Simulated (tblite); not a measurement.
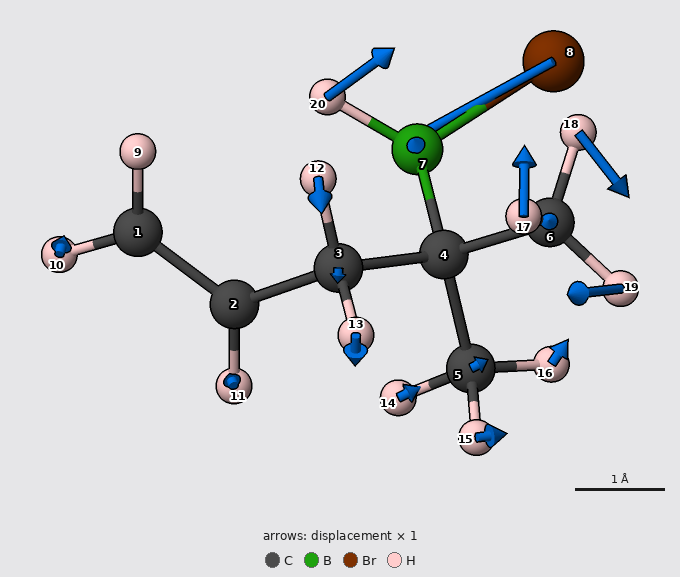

A relaxation of C₆H₁₂BBr. The starting structure is drawn; blue arrows show the displacements, at their true length. The two geometries are superimposed by the best rigid fit.

A ball-and-stick model, seen face on.

These are results of tblite, GFN2-xTB geometry optimisation, gas phase, not measurements. 

Q: What happened in the run?

A: Over 164 geometry steps the energy falls by 22.2 kcal/mol. The largest move after the best rigid fit is that of Br8, 2.18 Å. By element the largest moves are Br 2.18 Å, H 1.10 Å, B 0.25 Å, C 0.23 Å. Some distances before and after: B7–Br8 1.991 → 1.856 Å, C1–C2 1.362 → 1.320 Å, C4–C5 1.495 → 1.534 Å, C3–C4 1.531 → 1.557 Å. Among the angles between lasting bonds that change: C1–C2–C3 117.0° → 124.2°, C3–C2–H11 121.9° → 116.0°, H18–C6–H19 113.9° → 108.2°. Among other motions, groups turn about C4–C6 by about 60°.

Cost: the GFN2-xTB geometry optimisation behind this (20 atoms in its input) took 2.4 s of wall time on one thread of Arm Neoverse N1, with a peak memory of 0.18 GiB. The host was shared with other jobs.
